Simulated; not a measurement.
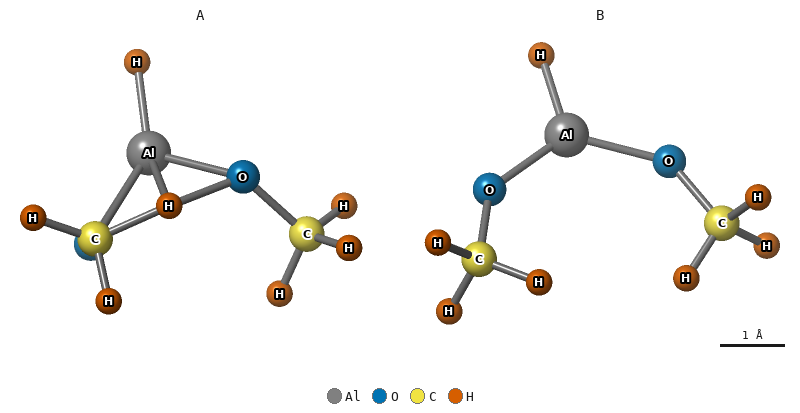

Two geometries of C$_{2}$H$_{7}$AlO$_{2}$ (started from a transition state, displaced along its imaginary mode), drawn at one scale. One is the start of a relaxation, the other its converged end. Style: ball-and-stick. Shown at a tilt.

Method: RKS PBE0-D4/def2-TZVP. Set-up: force threshold 0.005 eV/Å; at most 200 steps.

> Which one is relaxed?

Structure B is the relaxed one. Over 23 accepted moves (24 points after the start) the energy falls by 2.357 eV. Largest force component: 2.6 eV/Å at the start, 0.0014 eV/Å at the end. The line search rejected the trial step at point 19 of the run, counted from 0. The forces were under the threshold at step 14 (counted from 0), but the run went on from there. The largest move after the best rigid fit is that of an H atom, 1.35 Å. By element the largest moves are H 1.35 Å, O 1.17 Å, C 0.44 Å, Al 0.43 Å. Near-neighbour distances that change, for instance: H–O 1.370 → 3.414 Å, Al–H 1.757 → 3.113 Å, Al–C 2.059 → 2.890 Å, C–H 1.302 → 1.097 Å. Bonds break, among them: Al–H (1.76 → 3.11 Å). Bond angles that change, for instance: Al–O–C 80.2° → 140.1°, H–C–H 128.0° → 107.8°, Al–O–C 124.1° → 140.2°. Among other motions, groups turn about Al–O by about 65°, C–O by about 60°, Al–O by about 55°. Cost: 36 s on 8 threads of Arm Neoverse V2, on a shared host.
